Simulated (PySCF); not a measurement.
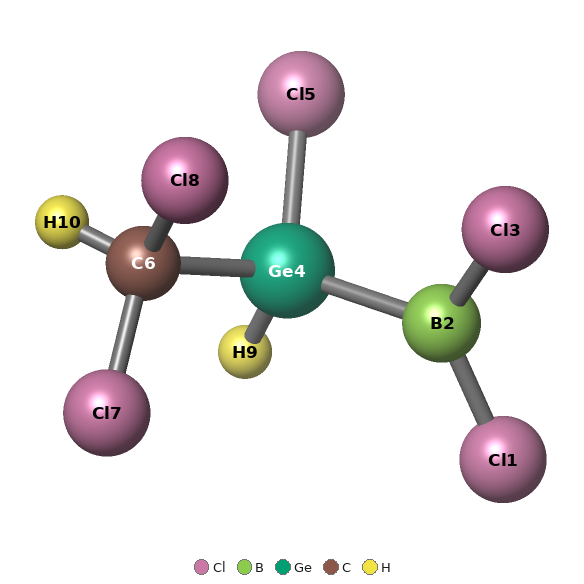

Computed geometry: GFN2-xTB optimisation. No frequency run is at hand to confirm it as a minimum. Properties computed with B3LYP/pcJ-1 (pcSseg-1 on Ge) indirect spin-spin coupling, non-relativistic, gas phase (PySCF 2.14.0). Isotopes: 11B, 13C, 1H.

Give the spin–spin coupling constants of these pairs, with the number of bonds between them: B2/C6, B2/H9, B2/H10.

| pair | bonds apart | J (Hz) |
| --- | --- | --- |
| B2, C6 | 2 | 6.9 |
| B2, H9 | 2 | 27.0 |
| B2, H10 | 3 | 3.9 |

The geometry is semi-empirical. Around B, Ge such bond lengths and angles can be off by a tenth of an ångström or more and by several degrees, and values that hang on the shape move with them.

The PySCF run behind this (10 atoms in its input) took 2.3 min (wall time) on one thread of Arm Neoverse N1, with a peak memory of 1.2 GiB. The host was shared with other jobs.
